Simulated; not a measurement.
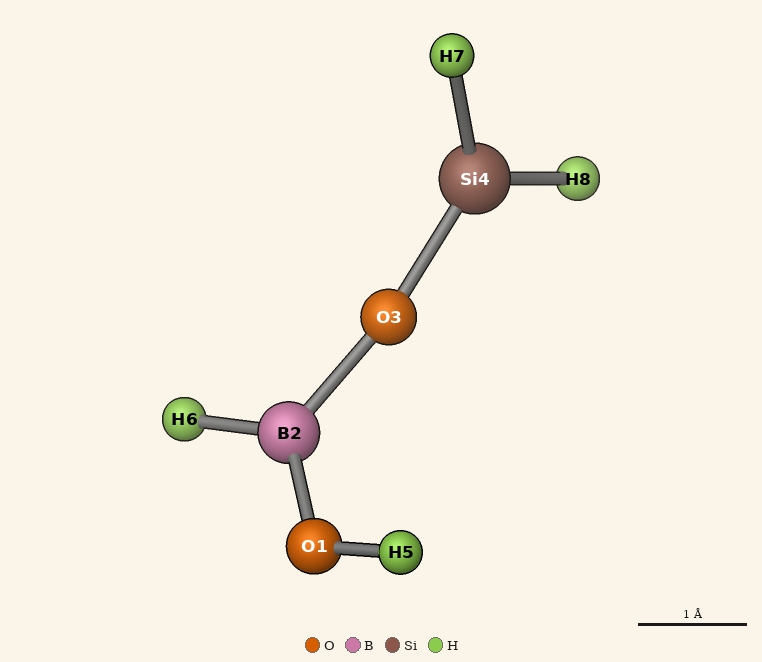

Charge +1, singlet. The computed structure is the end point of a PBE0-D4/def2-TZVP optimisation. No frequency run is at hand to confirm it as a minimum.

Estimate the angles B2–O1–H5, O1–B2–O3, O1–B2–H6, O3–B2–H6, B2–O3–Si4, O3–Si4–H7, H7–Si4–H8.

```json
{"angle": "B2–O1–H5", "degrees": "120.5"}
{"angle": "O1–B2–O3", "degrees": "120.7"}
{"angle": "O1–B2–H6", "degrees": "123.3"}
{"angle": "O3–B2–H6", "degrees": "116.0"}
{"angle": "B2–O3–Si4", "degrees": "167.9"}
{"angle": "O3–Si4–H7", "degrees": "118.1"}
{"angle": "H7–Si4–H8", "degrees": "123.7"}
```

Run time: the PBE0-D4/def2-TZVP relaxation behind this (8 atoms in its input) needed 24 s of wall time on 2 threads of Arm Neoverse V2. The host was shared, and the program was a development build.
